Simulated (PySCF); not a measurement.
Run report: C2H9NSi2, excited-state calculation

System: C2H9NSi2, SMILES C=CN([SiH3])[SiH3].
Method: TDDFT X3LYP/def2-SVPD, vertical, IEF-PCM chloroform (non-equilibrium linear response), core orbitals frozen in the response (PySCF 2.14.0).

The geometry comes from this level: GFN2-xTB. It belongs to a series of runs on one base structure; here: solvent chloroform; X3LYP/def2-SVPD; 12 states; damp 0.1; guess sap.

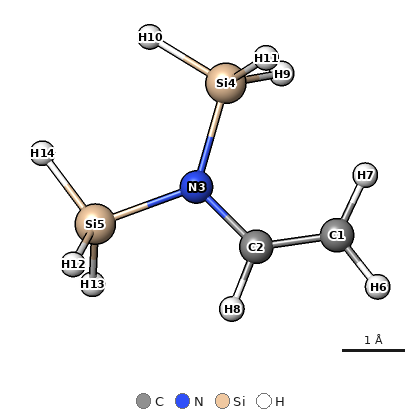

**Figure 1.** The input geometry (ball-and-stick view, seen at a tilt; atoms are numbered from 1 in the order of the input).

### Summary

- outcome: converged
- total energy: −714.980927 hartree
- HOMO: −6.17 eV
- LUMO: 0.05 eV
- dipole moment: 0.85 D
- mean polarisability: 106.73 a.u.
- lowest excitation: 5.18 eV
- hardware: 1 CPU thread, shared host
- wall time: 56 s
- peak memory: 0.86 GiB

### Remarks

Settings noted for this run: solvent chloroform; X3LYP/def2-SVPD; 12 states; damp 0.1; guess sap.

### Input
```
{"job": {"kind": "uv", "xc": "X3LYP", "basis": "def2-SVPD", "solvent": "chloroform", "nstates": 12, "ntriplets": 0, "tda": false, "scf": {"damp": 0.1, "guess": "sap"}}, "charge": 0, "multiplicity": 1}
C     -2.049321    -0.695938    -0.100634
C     -0.756543    -0.933084     0.072981
N      0.278186    -0.012689     0.025059
Si    -0.081713     1.665760    -0.309739
Si     1.871438    -0.665935     0.325333
H     -2.762904    -1.497692    -0.036538
H     -2.437685     0.284967    -0.307027
H     -0.431213    -1.946227     0.280295
H     -0.957637     2.189966     0.741411
H      1.201621     2.359326    -0.301681
H     -0.717874     1.768339    -1.625118
H      2.171177    -1.659717    -0.710395
H      1.864371    -1.306341     1.644515
H      2.807416     0.448792     0.279372
```

The first line tells a small driver script what to run in PySCF; the rest is the geometry in Å.

Run as:
```bash
OMP_NUM_THREADS=1 python <driver script> task.json out
```

### Output
```
damping 0.10 in the first 6 cycles
final grid: 105608 points
cycle   1  E = -700.2648829899  dE =  1.250e+01  |g| = 4.976e+00  |ddm| = 2.460e+02
cycle   2  E = -678.5035517659  dE =  2.176e+01  |g| = 9.634e+00  |ddm| = 2.438e+02
cycle   3  E = -672.4330261143  dE =  6.071e+00  |g| = 4.711e+00  |ddm| = 9.569e+01
cycle   4  E = -662.6249154353  dE =  9.808e+00  |g| = 1.068e+01  |ddm| = 1.273e+02
cycle   5  E = -671.1800838916  dE = -8.555e+00  |g| = 5.859e+00  |ddm| = 1.072e+02
cycle   6  E = -652.2138674726  dE =  1.897e+01  |g| = 1.179e+01  |ddm| = 1.170e+02
cycle   7  E = -667.7518822340  dE = -1.554e+01  |g| = 6.271e+00  |ddm| = 1.183e+02
cycle   8  E = -677.5704247362  dE = -9.819e+00  |g| = 8.635e+00  |ddm| = 8.129e+01
cycle   9  E = -688.4486792479  dE = -1.088e+01  |g| = 7.981e+00  |ddm| = 4.527e+01
cycle  10  E = -691.7479935639  dE = -3.299e+00  |g| = 7.409e+00  |ddm| = 1.653e+01
cycle  11  E = -693.2690363759  dE = -1.521e+00  |g| = 7.227e+00  |ddm| = 1.093e+01
cycle  12  E = -697.9448604062  dE = -4.676e+00  |g| = 6.618e+00  |ddm| = 4.028e+01
cycle  13  E = -701.0595967805  dE = -3.115e+00  |g| = 5.701e+00  |ddm| = 2.905e+01
cycle  14  E = -705.8595693661  dE = -4.800e+00  |g| = 4.709e+00  |ddm| = 8.436e+00
cycle  15  E = -711.1075188478  dE = -5.248e+00  |g| = 2.993e+00  |ddm| = 1.165e+01
cycle  16  E = -701.5946293381  dE =  9.513e+00  |g| = 5.006e+00  |ddm| = 1.641e+01
cycle  17  E = -714.8521519377  dE = -1.326e+01  |g| = 6.386e-01  |ddm| = 1.535e+01
cycle  18  E = -714.8738645686  dE = -2.171e-02  |g| = 6.688e-01  |ddm| = 2.742e+00
cycle  19  E = -714.9741897270  dE = -1.003e-01  |g| = 1.534e-01  |ddm| = 1.115e+00
cycle  20  E = -714.9805703384  dE = -6.381e-03  |g| = 3.448e-02  |ddm| = 2.705e-01
cycle  21  E = -714.9808692500  dE = -2.989e-04  |g| = 1.365e-02  |ddm| = 8.798e-02
cycle  22  E = -714.9809141259  dE = -4.488e-05  |g| = 7.267e-03  |ddm| = 2.377e-02
cycle  23  E = -714.9809268185  dE = -1.269e-05  |g| = 5.389e-04  |ddm| = 1.050e-02
cycle  24  E = -714.9809269165  dE = -9.794e-08  |g| = 1.346e-04  |ddm| = 2.019e-03
cycle  25  E = -714.9809269211  dE = -4.648e-09  |g| = 3.140e-05  |ddm| = 4.120e-04
cycle  26  E = -714.9809269214  dE = -2.574e-10  |g| = 6.039e-06  |ddm| = 8.170e-05
converged SCF energy = -714.9809269214

Static polarisability (au): isotropic 106.732, principal 86.256 105.450 128.492

Singlet excitations
state   eV       nm        f      main configurations
  1   5.1848    239.1   0.00256   H->L 0.99
  2   5.7045    217.3   0.02543   H->L+2 0.94
  3   5.7397    216.0   0.29886   H->L+1 0.95
  4   6.0713    204.2   0.00747   H->L+3 0.55, H->L+4 0.41
  5   6.2609    198.0   0.00272   H->L+4 0.51, H->L+3 0.43
  6   6.4177    193.2   0.00557   H->L+5 0.94
  7   6.7391    184.0   0.01742   H->L+7 0.86
  8   6.7680    183.2   0.06762   H->L+6 0.89
  9   6.8979    179.7   0.00220   H->L+8 0.91
 10   7.5942    163.3   0.10319   H->L+9 0.94
 11   7.6642    161.8   0.01315   H->L+10 0.87
 12   7.7726    159.5   0.00273   H-1->L 0.92
```

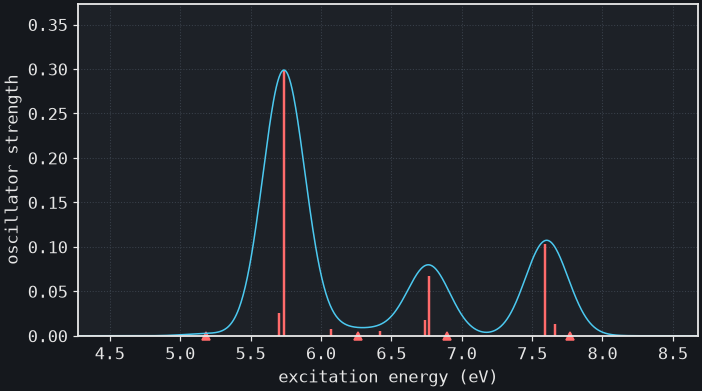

**Figure 2.** Computed excitations as sticks (degenerate states added up, dark ones marked on the axis), with a Gaussian envelope of 0.35 eV full width at half maximum, scaled to the tallest. Of the 12 states the lowest lies at 5.18 eV (f = 0.003); the strongest line is at 5.74 eV, or 216 nm (f = 0.299).

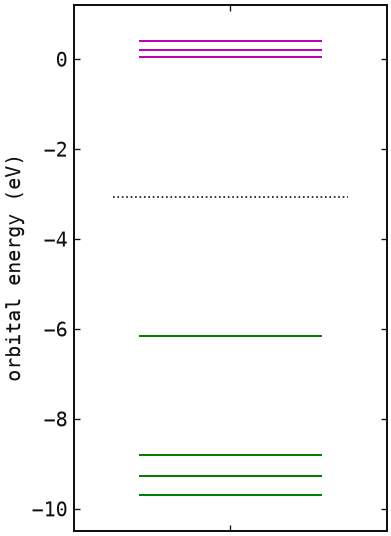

**Figure 3.** Orbital energies near the frontier; the dotted line parts filled from empty levels, and levels within 0.02 eV of each other stand side by side. Highest filled −6.17 eV, lowest empty 0.05 eV, 6.22 eV apart.

Hardware used: one thread of Arm Neoverse N1. The machine was shared with other jobs.
